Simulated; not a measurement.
**The H-GeGe-H chair monolayer under a gate**

Wanted: Fermi level and gate voltage of the H-GeGe-H chair monolayer as it is charged.

Program: an electronic-structure code. Level of theory: plane-wave DFT, PBE-D3(BJ), built-in PAW. Results are calculated unless marked as measured.

### 1. The structure

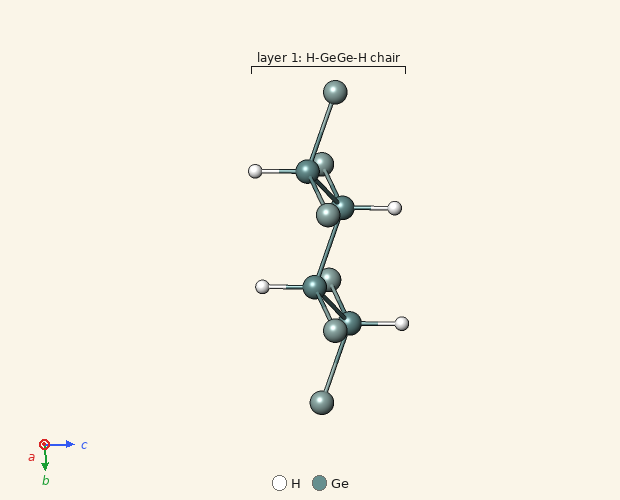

The cell as given, from the side, with the c axis across the page (hydrogen white, germanium teal). 1×2×1 cells are drawn. Some periodic images of atoms are drawn too.

The cell holds 4 atoms: 2 H and 2 Ge. Cell: a = 3.960 Å, b = 3.960 Å, c = 38.620 Å, α = 90.0°, β = 90.0°, γ = 120.0°. Vacuum lies along c.

### 2. Relaxation

The starting cell is a guess, so the in-plane lattice and the atoms are relaxed first, with the slab cut off from its images along the normal.

input.yaml

```yaml
crystal:
  lattice:
    - [3.96, 0.0, 0.0]
    - [-1.98, 3.429460599, 0.0]
    - [0.0, 0.0, 38.6199999984]
  atoms:
    - { symbol: H, position: [0.6666666667, 0.3333333333, 0.4505437597] }
    - { symbol: Ge, position: [0.6666666667, 0.3333333333, 0.4896426722] }
    - { symbol: Ge, position: [0.3333333333, 0.6666666667, 0.5103573278] }
    - { symbol: H, position: [0.3333333333, 0.6666666667, 0.5494562403] }
  periodic: [true, true, false]
kpoints:
  mp_grid: { grid: [12, 12, 1] }
hamiltonian:
  xc: pbe
  dispersion: d3bj
scf:
  occupations: { method: fermi_dirac, width: 0.05 }
  convergence: { dr2_threshold: 1.0e-09 }
relax:
  f_tol: 0.004
  max_steps: 90
  cell: {}
output:
  write_potential: true
  write_density: true
  volumetric_format: npy
```

Run with:

```console
$ dft run input.yaml --threads 4 --pin off --max-ram 8192MiB --backend cpu --events-out ev --progress --plain --runs-dir out
```

Numbers of over 12 decimals in the logs are rounded to 6 here.

The log of the run:

```text
Warning: relax.cell: scf.convergence.dr2_threshold = 1e-9 eV is looser than the 2.09432417188e-10 eV advised for a relaxation that steers and ends on the stress (1e-10 eV for each atom of the cell: 4, times the square of relax.cell.stress_2d_tol = 0.05 N/m over 13.8 Å (the atoms' height at the walk's start and 5 Å past either face), 3.618e-2 GPa, over a crystal's default 0.05). What an SCF threshold leaves in a stress goes as its square root, and in the free energy as the threshold itself, and one threshold admits the most on a small cell: [figures from the program's tests cut] Set scf.convergence.dr2_threshold to 2.09432417188e-10 eV or tighter. [rest of the remark cut]
Engine: dft, x86_64-unknown-linux-gnu
Pseudopotentials: kind: paw
Pseudopotential: H, paw, valence charge 1, recommended cutoff 420 eV (normal), H.paw
Pseudopotential: Ge, paw, valence charge 14, recommended cutoff 420 eV (normal), Ge.paw
Functional definition: PBE
  parameter kappa = 0.804
  parameter beta = 0.066725
  exchange = pbe_x(kappa = kappa, mu = beta*pi^2/3)
  correlation = pbe_c(beta = beta)
Crystal: 4 atoms, lattice volume = 524.485 Å³
Basis set: ecut = 420 eV, 10365 PW (Γ), exchange–correlation on 54×54×540 points (8 copies of the dense FFT grid, shifted against one another)
Bands: 19, of which v1, the nominal top of the filled ones, is band 15 counted from 1 (14 counted from 0)
Symmetry: 12 space group operations
Space group: P-3m1 (ITA 164), of the structure as read, at distance tolerance 8.1e-5 Å
k-points: 19 of 144
Non-local potential: H, projectors of the file, l = 0: 2, l = 1: 1
Non-local potential: Ge, projectors of the file, l = 0: 2, l = 1: 2, l = 2: 3, l = 3: 1
PAW form: soft (Blöchl's): semilocal exchange-correlation on the pseudo side does not see the compensation charge
PAW one-centre angular grid: H, 110 points (default); XC on 64 Gauss nodes
PAW one-centre angular grid: Ge, 590 points (default); XC on 64 Gauss nodes
Initial density: superposition of atomic densities (neutral atoms: chi_scale 0, normalization atom), corrected by the library's trained network
Initial wavefunctions: pseudopotential atomic-orbital guess
Functional: x = pbe(κ = 0.804, μ = 0.219515), c = pbe(β = 0.066725)
SCF iter   1: F=—  HF=-8621.599801 eV  |F-HF|=—  |Δ(HF+E_count)|=         —  Δρ=5.60e-4  dr2=5.32e-3  ethr=1.77e-3  ⟨swp⟩=8.9  Hψ=2233  notcnv=0
preconditioner: auto → Resta (q_TF=auto, 1.694 Å⁻¹)  ε∞=1.3  [insulator: Δε(μ)=1.456 eV  Ē_g=9.332 eV  σ=0.050 eV  W_gap=1.00  n_scr=20 (ndim 8)  ℏωp=5.1 eV  f_vac=0.846  D(μ)=0.00/eV (n_scr^D=0)  ε∞_Penn≈1.3  vacuum switching on, ρ_ref=6.3e-3 e/Å³]
SCF iter   2: F=—  HF=-8621.597256 eV  |F-HF|=—  |Δ(HF+E_count)|=   2.55e-3  Δρ=3.40e-4  dr2=1.00e-3  ethr=1.77e-5  ⟨swp⟩=2.8  Hψ=916  notcnv=0
SCF iter   3: F=—  HF=-8621.597787 eV  |F-HF|=—  |Δ(HF+E_count)|=   5.31e-4  Δρ=1.05e-4  dr2=1.66e-4  ethr=3.35e-6  ⟨swp⟩=2.1  Hψ=697  notcnv=0
SCF iter   4: F=—  HF=-8621.598198 eV  |F-HF|=—  |Δ(HF+E_count)|=   4.11e-4  Δρ=4.03e-5  dr2=9.34e-6  ethr=5.52e-7  ⟨swp⟩=3.4  Hψ=755  notcnv=0
SCF iter   5: F=—  HF=-8621.598156 eV  |F-HF|=—  |Δ(HF+E_count)|=   4.15e-5  Δρ=7.14e-6  dr2=1.32e-7  ethr=3.11e-8  ⟨swp⟩=2.1  Hψ=691  notcnv=0
SCF iter   6: F=—  HF=-8621.598160 eV  |F-HF|=—  |Δ(HF+E_count)|=   4.14e-6  Δρ=1.66e-6  dr2=1.34e-8  ethr=4.39e-10  ⟨swp⟩=3.0  Hψ=763  notcnv=0
SCF iter   7: F=-8621.598160 eV  HF=-8621.598160 eV  |F-HF|=8.57e-9  |Δ(HF+E_count)|=   1.05e-7  Δρ=2.56e-7  dr2=2.88e-10  ethr=3.33e-12  ⟨swp⟩=9.7  Hψ=2890  notcnv=0
SCF 1 converged in 7 iterations: F = -8621.598160 eV  dr2 = 2.88e-10
  greatest PAW one-centre occupation: 0.998 electrons in one spin orbital (limit 2), on the Ge atom at site 2 (counted from 0), in its partial waves of l = 2
relax step   1: F+E_penalty+E_count = -8621.59816026 eV  Δ(F+E_penalty+E_count) = +0.000e0 eV  max|allowed force component| = 7.320e-1 eV/Å  Δτ_max = 0.0000 Å  P = +1.108 N/m  Ω = 524.485 Å³  fix = [c, alpha, beta]  reactions: c +0.000 N/m  (7 SCF iters, accepted)
Crystal: 4 atoms, lattice volume = 536.870 Å³
Basis set: ecut = 420 eV, 10569 PW (Γ), exchange–correlation on 54×54×540 points (8 copies of the dense FFT grid, shifted against one another)
Initial density: handed on by an earlier stage of this run
Initial wavefunctions: those handed on with the density
iter 1 solved again at ethr=2.24e-5 eV; its pass at ethr=3.10e-3 eV (dr2=6.72e-3 eV) is discarded
SCF iter   1: F=—  HF=-8621.637714 eV  |F-HF|=—  |Δ(HF+E_count)|=         —  Δρ=1.15e-3  dr2=6.75e-3  ethr=2.24e-5  ⟨swp⟩=2.1  Hψ=2332  notcnv=0
preconditioner: auto → Resta (q_TF=auto, 1.687 Å⁻¹)  ε∞=1.3  [insulator: Δε(μ)=1.232 eV  Ē_g=9.213 eV  σ=0.050 eV  W_gap=1.00  n_scr=20 (ndim 8)  ℏωp=5.1 eV  f_vac=0.850  D(μ)=0.00/eV (n_scr^D=0)  ε∞_Penn≈1.3  vacuum switching on, ρ_ref=6.2e-3 e/Å³]
SCF iter   2: F=—  HF=-8621.635918 eV  |F-HF|=—  |Δ(HF+E_count)|=   1.80e-3  Δρ=6.11e-4  dr2=1.16e-3  ethr=2.24e-5  ⟨swp⟩=2.1  Hψ=497  notcnv=0
SCF iter   3: F=—  HF=-8621.635680 eV  |F-HF|=—  |Δ(HF+E_count)|=   2.38e-4  Δρ=1.01e-4  dr2=8.56e-5  ethr=3.86e-6  ⟨swp⟩=3.0  Hψ=718  notcnv=0
SCF iter   4: F=—  HF=-8621.635556 eV  |F-HF|=—  |Δ(HF+E_count)|=   1.24e-4  Δρ=2.38e-5  dr2=1.84e-6  ethr=2.85e-7  ⟨swp⟩=2.4  Hψ=660  notcnv=0
SCF iter   5: F=—  HF=-8621.635559 eV  |F-HF|=—  |Δ(HF+E_count)|=   2.79e-6  Δρ=8.59e-6  dr2=2.07e-7  ethr=6.13e-9  ⟨swp⟩=2.5  Hψ=667  notcnv=0
SCF iter   6: F=—  HF=-8621.635560 eV  |F-HF|=—  |Δ(HF+E_count)|=   6.91e-7  Δρ=1.17e-6  dr2=6.41e-9  ethr=6.91e-10  ⟨swp⟩=2.3  Hψ=658  notcnv=0
SCF iter   7: F=-8621.635560 eV  HF=-8621.635560 eV  |F-HF|=2.75e-9  |Δ(HF+E_count)|=   1.14e-8  Δρ=1.56e-7  dr2=2.45e-10  ethr=3.33e-12  ⟨swp⟩=10.5  Hψ=2459  notcnv=0
SCF 2 converged in 7 iterations: F = -8621.635560 eV  dr2 = 2.45e-10
relax step   2: F+E_penalty+E_count = -8621.63555978 eV  Δ(F+E_penalty+E_count) = -3.740e-2 eV  max|allowed force component| = 1.915e-1 eV/Å  Δτ_max = 0.0321 Å  P = +0.679 N/m  Ω = 536.870 Å³  energy of the carried Pulay correction = -8.024e-4 eV  fix = [c, alpha, beta]  reactions: c +0.000 N/m  (7 SCF iters, accepted)
Crystal: 4 atoms, lattice volume = 546.855 Å³
Basis set: ecut = 420 eV, 10713 PW (Γ), exchange–correlation on 54×54×540 points (8 copies of the dense FFT grid, shifted against one another)
iter 1 solved again at ethr=2.12e-5 eV; its pass at ethr=3.10e-3 eV (dr2=6.36e-3 eV) is discarded
SCF iter   1: F=—  HF=-8621.643153 eV  |F-HF|=—  |Δ(HF+E_count)|=         —  Δρ=1.13e-3  dr2=6.27e-3  ethr=2.12e-5  ⟨swp⟩=1.8  Hψ=2297  notcnv=0
preconditioner: auto → Resta (q_TF=auto, 1.682 Å⁻¹)  ε∞=1.3  [insulator: Δε(μ)=1.102 eV  Ē_g=9.081 eV  σ=0.050 eV  W_gap=1.00  n_scr=20 (ndim 8)  ℏωp=5.0 eV  f_vac=0.848  D(μ)=0.00/eV (n_scr^D=0)  ε∞_Penn≈1.3  vacuum switching on, ρ_ref=6.0e-3 e/Å³]
SCF iter   2: F=—  HF=-8621.641604 eV  |F-HF|=—  |Δ(HF+E_count)|=   1.55e-3  Δρ=4.59e-4  dr2=7.59e-4  ethr=2.09e-5  ⟨swp⟩=2.4  Hψ=465  notcnv=0
SCF iter   3: F=—  HF=-8621.641522 eV  |F-HF|=—  |Δ(HF+E_count)|=   8.22e-5  Δρ=1.08e-4  dr2=3.88e-5  ethr=2.53e-6  ⟨swp⟩=3.3  Hψ=732  notcnv=0
SCF iter   4: F=—  HF=-8621.641426 eV  |F-HF|=—  |Δ(HF+E_count)|=   9.62e-5  Δρ=3.00e-5  dr2=2.61e-6  ethr=1.29e-7  ⟨swp⟩=2.2  Hψ=669  notcnv=0
SCF iter   5: F=—  HF=-8621.641430 eV  |F-HF|=—  |Δ(HF+E_count)|=   3.53e-6  Δρ=4.91e-6  dr2=1.21e-7  ethr=8.71e-9  ⟨swp⟩=2.4  Hψ=681  notcnv=0
SCF iter   6: F=—  HF=-8621.641430 eV  |F-HF|=—  |Δ(HF+E_count)|=   1.36e-7  Δρ=1.33e-6  dr2=8.71e-9  ethr=4.02e-10  ⟨swp⟩=2.2  Hψ=659  notcnv=0
SCF iter   7: F=-8621.641430 eV  HF=-8621.641430 eV  |F-HF|=8.44e-9  |Δ(HF+E_count)|=   7.58e-8  Δρ=1.72e-7  dr2=1.71e-10  ethr=3.33e-12  ⟨swp⟩=10.1  Hψ=2322  notcnv=0
SCF 3 converged in 7 iterations: F = -8621.641430 eV  dr2 = 1.71e-10
relax step   3: F+E_penalty+E_count = -8621.64142980 eV  Δ(F+E_penalty+E_count) = -5.870e-3 eV  max|allowed force component| = 7.953e-2 eV/Å  Δτ_max = 0.0302 Å  P = -0.123 N/m  Ω = 546.855 Å³  energy of the carried Pulay correction = -1.436e-3 eV  fix = [c, alpha, beta]  reactions: c -0.000 N/m  (7 SCF iters, accepted)
[...]
relax step   4: F+E_penalty+E_count = -8621.64309324 eV  Δ(F+E_penalty+E_count) = -1.663e-3 eV  max|allowed force component| = 9.263e-3 eV/Å  Δτ_max = 0.0137 Å  P = +0.000 N/m  Ω = 546.590 Å³  energy of the carried Pulay correction = -1.419e-3 eV  fix = [c, alpha, beta]  reactions: c +0.000 N/m  (7 SCF iters, accepted)
[...]
relax step   5: F+E_penalty+E_count = -8621.64310238 eV  Δ(F+E_penalty+E_count) = -9.146e-6 eV  max|allowed force component| = 1.714e-3 eV/Å  Δτ_max = 0.0004 Å  P = +0.003 N/m  Ω = 546.519 Å³  energy of the carried Pulay correction = -1.415e-3 eV  fix = [c, alpha, beta]  reactions: c +0.000 N/m  (4 SCF iters, accepted)
Basis set: ecut = 420 eV, 10713 PW (Γ), exchange–correlation on 60×60×540 points (8 copies of the dense FFT grid, shifted against one another)
Initial wavefunctions: pseudopotential atomic-orbital guess (no wavefunctions were taken with the density)
iter 1 solved again at ethr=6.12e-7 eV; its pass at ethr=3.10e-3 eV (dr2=1.84e-4 eV) is discarded
SCF iter   1: F=—  HF=-8621.613459 eV  |F-HF|=—  |Δ(HF+E_count)|=         —  Δρ=3.88e-4  dr2=3.58e-5  ethr=6.12e-7  ⟨swp⟩=4.2  Hψ=3467  notcnv=0
preconditioner: auto → Resta (q_TF=auto, 1.682 Å⁻¹)  ε∞=1.3  [insulator: Δε(μ)=1.104 eV  Ē_g=9.103 eV  σ=0.050 eV  W_gap=1.00  n_scr=20 (ndim 8)  ℏωp=5.0 eV  f_vac=0.847  D(μ)=0.00/eV (n_scr^D=0)  ε∞_Penn≈1.3  vacuum switching on, ρ_ref=6.0e-3 e/Å³]
SCF iter   2: F=—  HF=-8621.632733 eV  |F-HF|=—  |Δ(HF+E_count)|=   1.93e-2  Δρ=1.94e-4  dr2=6.99e-6  ethr=1.19e-7  ⟨swp⟩=2.8  Hψ=571  notcnv=0
SCF iter   3: F=—  HF=-8621.640759 eV  |F-HF|=—  |Δ(HF+E_count)|=   8.03e-3  Δρ=9.28e-5  dr2=2.95e-6  ethr=2.33e-8  ⟨swp⟩=3.0  Hψ=580  notcnv=0
SCF iter   4: F=—  HF=-8621.644502 eV  |F-HF|=—  |Δ(HF+E_count)|=   3.74e-3  Δρ=1.17e-5  dr2=2.15e-7  ethr=9.85e-9  ⟨swp⟩=3.2  Hψ=587  notcnv=0
SCF iter   5: F=—  HF=-8621.644637 eV  |F-HF|=—  |Δ(HF+E_count)|=   1.35e-4  Δρ=1.58e-6  dr2=8.15e-9  ethr=7.17e-10  ⟨swp⟩=3.1  Hψ=743  notcnv=0
SCF iter   6: F=-8621.644643 eV  HF=-8621.644643 eV  |F-HF|=2.38e-7  |Δ(HF+E_count)|=   5.32e-6  Δρ=3.46e-7  dr2=4.60e-10  ethr=3.33e-12  ⟨swp⟩=19.6  Hψ=3234  notcnv=0
SCF 6 converged in 6 iterations: F = -8621.644643 eV  dr2 = 4.60e-10
relax step   6: F+E_penalty+E_count = -8621.64464274 eV  Δ(F+E_penalty+E_count) = -1.540e-3 eV  max|allowed force component| = 2.177e-3 eV/Å  Δτ_max = 0.0000 Å  P = +0.012 N/m  Ω = 546.519 Å³  fix = [c, alpha, beta]  reactions: c +0.000 N/m  stress off target by 1.23e-2 N/m on what of the cell is left free  SCF on the basis re-selected at this cell (its energy is not comparable with the rows above)  (6 SCF iters)
basis re-selected at this cell: Δ(F+E_penalty+E_count) = -1.540e-3 eV, ΔP = +0.010 N/m vs the last step (what re-selecting the basis moved, of the pressure what is left beyond the Pulay correction that the steps carried, after the strain that the cell walked since its last selection, with what the two solves' SCF thresholds leave and, on support functions, any second-order correction that the steps lacked; it is no measure of the basis error at this ecutwfc). The dense FFT grid was sized anew with the basis: this SCF ran on 30×30×270 points, the steps before it on 27×27×270, so part of this shift can come from that change (see relax.cell in the input reference). [rest of the remark cut]
WARN: The output density's exchange-correlation potential varies sharply where the density is thin. Do not read a vacuum level from v_tot or v_xc, or from such a field of the output density. On a cell that repeats whose density bears no net charge and no dipole along the vacuum's axis use v_es (v_loc + v_h of the components); under efield.dipole_correction with no amplitude use v_es + v_field, which holds any externa [...]
SCF converged after 6 iterations
Free energy (F): -8621.644643 eV
Harris-Foulkes:  -8621.644643 eV  (|F-HF|=2.38e-7)
Internal energy: -8621.644642 eV  (E = F + TS)
E sigma→0 (E₀):  -8621.644643 eV
Entropy (-TS):   -0.000000 eV (-0.000 meV/atom)
Fermi energy:    -4.317316 eV
--- Per-component energies (eV) ---
  E_band       = -673.084035
  E_kinetic    = 248.390252
  E_local      = -55639.810189  (includes V_loc(G=0)·N_el)
  E_nonlocal   = 841.717369
  E_hartree    = 27328.822751
  E_xc         = -167.915809
  E_vxc        = -150.790993  (∫ρ·V_xc dr)
  E_paw        = -4042.456186  (= ΣΔE_a)
  E_vpaw       = -630.235250  (= ΣTr[D̂ρ^β])
  E_aug_tail   = -0.002005  (compensation charges beyond the density's cutoff)
  E_ewald      = 22809.945584
  E_disp       = -0.336408  (pairwise vdW)
  E_smearing   = -0.000000  (= −TS)
  E_closure    = -0.000000  (closes the sum)
  Σ components = -8621.644643   (vs F -8621.644643, Δ=0.00e0)
--- Forces (eV/Å), atoms counted from 1 ---
  atom   1  H      0.00000000    -0.00000000     0.00183529
  atom   2  Ge     0.00000000     0.00000000    -0.00217677
  atom   3  Ge     0.00000000    -0.00000000     0.00217677
  atom   4  H     -0.00000000     0.00000000    -0.00183529
  max |Σ_I F_I| component: 3.61e-20 eV/Å
--- 2D stress c σ (N/m, compression-positive) ---
        0.012323      -0.000000      -0.000000
       -0.000000       0.012323      -0.000000
       -0.000000      -0.000000       0.000000
  P = ½ c Tr σ = 0.0123 N/m
--- Band table (eV; the first three rows and the last of 19) ---
  k-point 0: bands = [... 11 lower, -11.1336, -7.3954, -4.8938, -4.8938, -3.7816, -1.1172, -0.7431, -0.7431]
  k-point 1: bands = [... 11 lower, -11.1376, -7.3995, -5.7719, -5.0516, -2.9792, -1.0487, -0.9470, -0.4717]
  k-point 2: bands = [... 11 lower, -11.1789, -7.4252, -6.9063, -5.4137, -2.4462, -0.8797, -0.7391, 0.0840]
  k-point 18: bands = [... 11 lower, -13.3192, -8.1511, -7.9586, -7.9586, -0.5701, -0.3394, -0.3394, 1.9588]
  the weakly bound empty levels are not read free of the cell's end (no_gap_told)
--- Relaxed structure (5 steps of the walk, 5 accepted, 1 SCFs on fresh bases) ---
  F+E_penalty+E_count = -8621.64464274 eV   max|allowed force component| = 2.177e-3 eV/Å   (the final SCF, on the basis selected at the relaxed cell)
  cell:  # Å, volume = 546.5194 Å³
    - [4.042326, 0.0, 0]
    - [-2.021163, 3.500757, 0]
    - [0, 0, 38.6199999984]
  atoms:
    - { symbol: H, position: [0.666667, 0.333333, 0.450249] }
    - { symbol: Ge, position: [0.666667, 0.333333, 0.490392] }
    - { symbol: Ge, position: [0.333333, 0.666667, 0.509608] }
    - { symbol: H, position: [0.333333, 0.666667, 0.549751] }
```

Elapsed: 43 s, on 4 threads of Intel Xeon at 2.50GHz (Skylake/Cascade Lake), shared host; peak memory 0.94 GiB; 2.6 min of CPU time.

Step by step:

| step | energy less that of the first step (eV) | largest force component (eV/Å) | volume (Å³) |
| --- | --- | --- | --- |
| 1 | 0.0000 | 0.7320 | 524.49 |
| 2 | -0.0374 | 0.1915 | 536.87 |
| 3 | -0.0433 | 0.0795 | 546.85 |
| 4 | -0.0449 | 0.0093 | 546.59 |
| 5 | -0.0449 | 0.0017 | 546.52 |
| 6* | -0.0465 | 0.0022 | 546.52 |

Relaxation steps marked * repeat the geometry before them on a plane-wave basis chosen anew for their cell, so energy and pressure can jump there.

The run keeps the 12 symmetry operations that it works with, so distortions that break them were not tested.

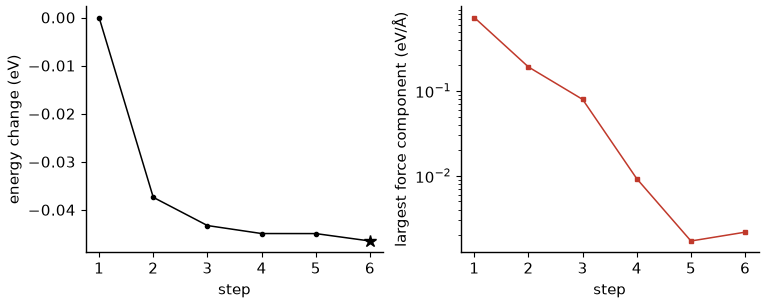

Energy and largest force along the relaxation. Stars mark steps on a basis chosen anew.

```csv
cell as run,before,after,change
a (Å),3.960,4.042,+2.1 %
b (Å),3.960,4.042,+2.1 %
```

The atoms that moved most (Å, along periodic axes as changes of fractional coordinates times the final cell, across vacuum about the mean position):

| atom | dx | dy | dz | length |
| --- | --- | --- | --- | --- |
| Ge3 | 0.000 | 0.000 | -0.029 | 0.029 |
| Ge2 | 0.000 | 0.000 | 0.029 | 0.029 |
| H4 | 0.000 | 0.000 | 0.011 | 0.011 |
| H1 | 0.000 | 0.000 | -0.011 | 0.011 |

Final coordinates:

```xyz
4
Lattice="4.0423 0.0000 0.0000 -2.0212 3.5008 0.0000 0.0000 0.0000 38.6200" Properties=species:S:1:pos:R:3
H     2.0212    1.1669   17.3886
Ge    2.0212    1.1669   18.9389
Ge    0.0000    2.3338   19.6811
H     0.0000    2.3338   21.2314
```

The lattice constant a goes from 3.960 to 4.042 Å.

(Part 1 of 3 ends here.)

[Logs are printed without paths, hosts, clocks, repeated set-up lines and the standing remarks that a program may print on its own settings, such as how far it seeks lower states.]

[Hosts, paths, dates, database ids (printed as entryN), source tags and the programs' standing remarks are cut or masked in the printed files.]

[Maps of the electrostatic potential energy from the program leave out the sawtooth potential of an applied field or a dipole correction, so their vacuum need not be flat; planar profiles and work functions include it.]
